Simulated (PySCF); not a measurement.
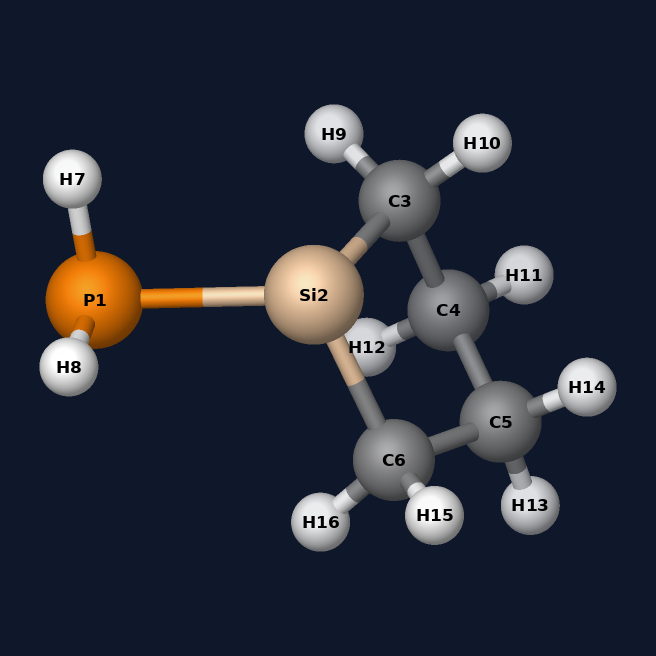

The species is neutral and a spin doublet. The geometry was computed by an optimisation with GFN2-xTB. No frequency run is at hand to confirm it as a minimum. Method: UKS B3LYP, pcH-1 on C H P Si, non-relativistic (PySCF 2.14.0). Fermi-contact and spin-dipolar terms alone, no spin-orbit part.

**Which nucleus has the largest dipolar (anisotropic) hyperfine coupling?**

29Si at Si2: principal values −154.3, 75.4, 78.9 MHz.

List the isotropic and dipolar parts for the nuclei with the largest dipolar parts, one of each equivalent set. Atoms whose distances differ by more than 0.02 Å in this geometry are listed apart.

```
atom  isotope  a_iso (MHz)   dipolar part (MHz)
 Si2     29Si       −466.9   −154.3, 75.4, 78.9
  P1      31P        −18.7  −61.4, −55.0, 116.4
  C3      13C         26.1      −5.1, −4.1, 9.3
  C6      13C         29.7      −5.2, −4.0, 9.2
 H10       1H         14.1      −4.5, −2.9, 7.3
 H15       1H          8.3      −4.2, −2.7, 7.0
  H7       1H         17.8      −4.2, −0.5, 4.7
  H8       1H         14.0      −4.2, −0.4, 4.6
```

The geometry is semi-empirical. Around P, Si such bond lengths and angles can be off by a tenth of an ångström or more and by several degrees, and values that hang on the shape move with them.

The PySCF run behind this (16 atoms in its input) needed 67 s (wall time) on one thread of Arm Neoverse V2, with a peak memory of 0.96 GiB. The host was shared with other jobs.
